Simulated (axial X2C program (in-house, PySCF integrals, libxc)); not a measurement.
## Relativistic diatomic calculation, with input and output: DbS⁻

DbS⁻, single determinant with Ω = 2. Level asked for: PBE0, two-component X2C with atomic mean-field Coulomb and Gaunt terms, Db dyall-acv3z, S dyall-av3z (cores contracted) (axial X2C program (in-house, PySCF integrals, libxc)).

## The input
```
{"zs": [105, 16], "q": -1, "bas": ["dyall-acv3z", "dyall-av3z"], "levels": ["PBE0", "HF", "BHandHLYP"], "cc": true, "r0": 2.3, "thr": -1.0, "nmax": 90, "npts": 10, "nst": 2, "ntry": 6}
```

The line is the task of a batch: nuclear charges, charge, bases, the levels to run, a first guess of the distance and further settings. This report covers PBE0 with spin-orbit coupling. The log is that of the reference distance 2.247 Å.

Hardware: 1 thread of INTEL XEON PLATINUM @ 2.10GHz (Emerald Rapids), 24 GiB of memory available, shared host.

The run was one of a batch that the task file lists, launched with:
```bash
python <driver script> task.json out
```

## The program's output
```
two-component X2C + atomic mean field  PBE0
basis functions 293  fitting functions 1332  grid points 5079
iter        total energy     max residual
   1     -40031.600854049     5.72e+01
   2     -40034.477529770     5.35e+01
   3     -40036.894265039     4.67e+01
   4     -40038.582396936     3.89e+01
   5     -40040.913534073     2.48e+01
   6     -40041.679640074     7.09e+00
   7     -40042.129707558     4.23e+00
   8     -40042.259462253     2.77e+00
   9     -40042.341722211     2.83e+00
  10     -40042.385443178     1.93e+00
  11     -40042.409605916     7.48e-01
  12     -40042.427516196     5.82e-01
  13     -40042.434138234     4.20e-01
  14     -40042.437667266     4.62e-01
  15     -40042.440080688     2.04e-01
  16     -40042.440811523     1.42e-01
  17     -40042.441214294     6.58e-02
  18     -40042.441482723     4.05e-02
  19     -40042.441607911     4.26e-02
  20     -40042.441678126     2.34e-02
  21     -40042.441702178     2.15e-02
  22     -40042.441716732     1.34e-02
  23     -40042.441725933     1.16e-02
  24     -40042.441730877     6.61e-03
  25     -40042.441733917     5.21e-03
  26     -40042.441735608     4.31e-03
  27     -40042.441736494     2.90e-03
  28     -40042.441737073     2.77e-03
  29     -40042.441737453     1.73e-03
  30     -40042.441737650     1.03e-03
  31     -40042.441737743     1.78e-03
  32     -40042.441737790     6.16e-04
  33     -40042.441737825     4.12e-04
  34     -40042.441737845     5.18e-04
  35     -40042.441737849     6.31e-04
  36     -40042.441737859     4.11e-04
  37     -40042.441737861     2.03e-04
  38     -40042.441737863     1.36e-04
  39     -40042.441737865     8.48e-05
  40     -40042.441737866     5.56e-05
  41     -40042.441737866     3.43e-05
  42     -40042.441737866     3.07e-05
  43     -40042.441737866     2.71e-05
  44     -40042.441737866     1.65e-05
converged
one-electron -54824.05445725  Coulomb 15091.85386336  exact exchange -160.94507853  xc functional -495.64490418  nuclear repulsion 395.64651284  atomic mean-field constant -49.29767411
```

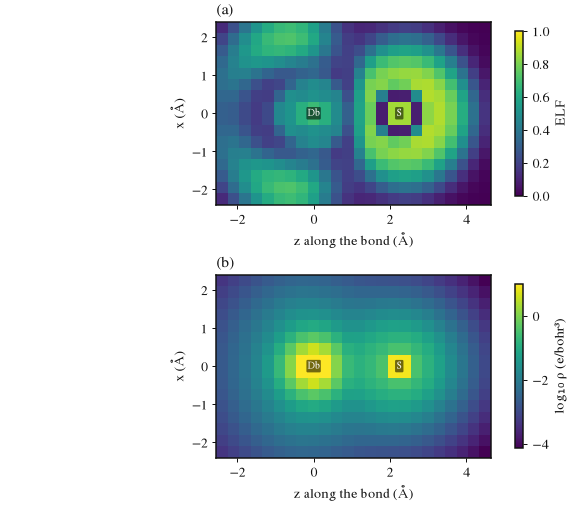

*(a) electron localisation function; (b) electron density on a logarithmic scale, in a plane that holds the axis, at 2.25 Å, on points 0.3 Å apart (one half computed, the other mirrored); the structure near the nuclei is finer than these points.*

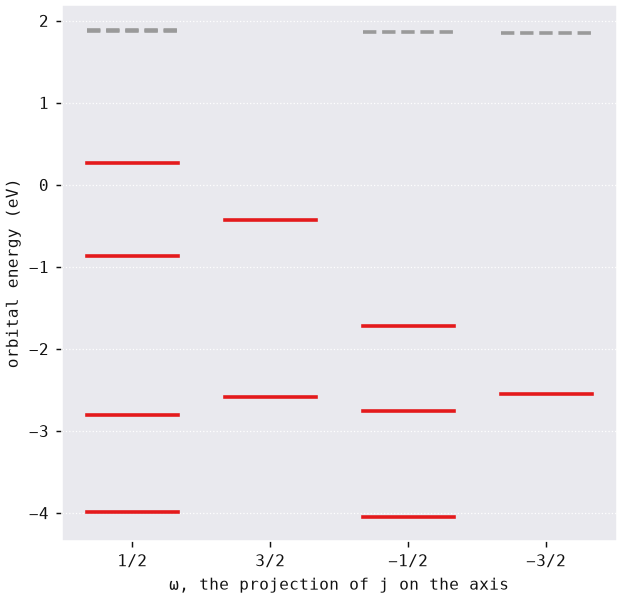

*Orbital energies near the frontier at 2.25 Å, filled (solid) and empty (dashed).*

The highest filled spinor (1/2; 45 % Db p, 44 % Db d) lies at 0.27 eV, the lowest empty one (−3/2; 98 % Db p) at 1.85 eV. A filled level above zero is held only by the finite basis .

## What the run reported

- outcome: not converged in a step after the SCF shown
- wall time: 7.2 s
- peak memory: 0.85 GiB

## Diagnosis

The SCF whose log is shown converged, but a later step did not. The run therefore gave no full result.
